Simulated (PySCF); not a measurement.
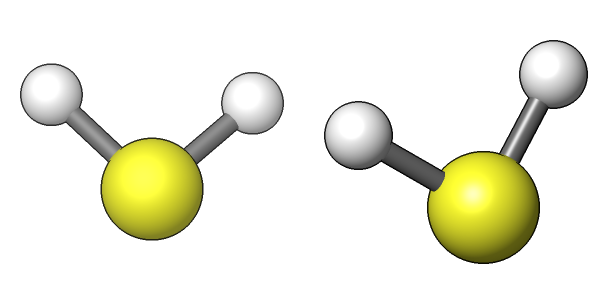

Source: calculation with PySCF.

Both panels show the same species. Colours: hydrogen white, sulfur yellow.

### Give the formula.

H₂S, 3 atoms: 2 hydrogen and 1 sulfur.

### What is the point group of this geometry?

C2v.

### How many bonds of each kind are drawn?

2 S–H. Sticks follow a distance rule.

Run time: the PBE0-D4/def2-TZVP relaxation behind this (3 atoms in its input) needed 1.2 s on 4 threads of Arm Neoverse V2. The host was shared with other jobs, which can slow a run.
